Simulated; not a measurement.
# Transmission over the surface Brillouin zone: Ir(111) / three layers of Ru(0001) / Ir(111)

Electrons pass Ir(111) / three layers of Ru(0001) / Ir(111) along the stacking direction (PBE). Each point is one wave vector in the plane, which is kept on the way through; one spin is counted, at 0.01 eV from the Fermi level. The mesh has 30 × 30 points. All parts share one lattice in the plane, so those that would have another are stretched or squeezed there. The atoms stand where they were built, without relaxation. Spin–orbit coupling is left out.

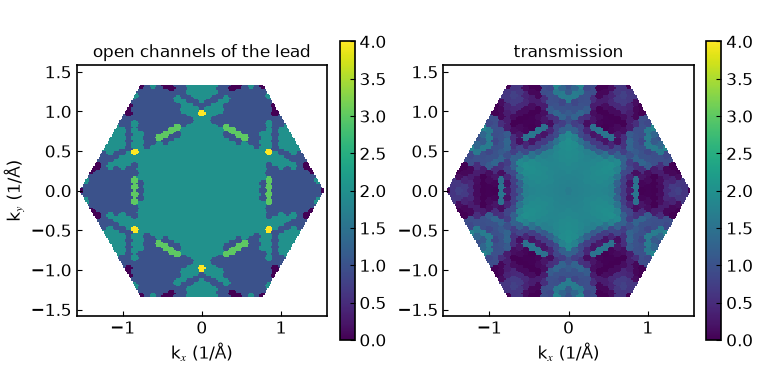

Averaged over the zone the lead offers 1.56 channels a cell and 0.93 passes, 59 %.

Unless a measurement is named, the values are calculated.

The run (SCF and transmission, PBE, Ir8Ru3, 11 atoms, k-mesh 16×16×1, cutoff 420 eV) took 91 s on 4 threads of Arm Neoverse V2, shared host.
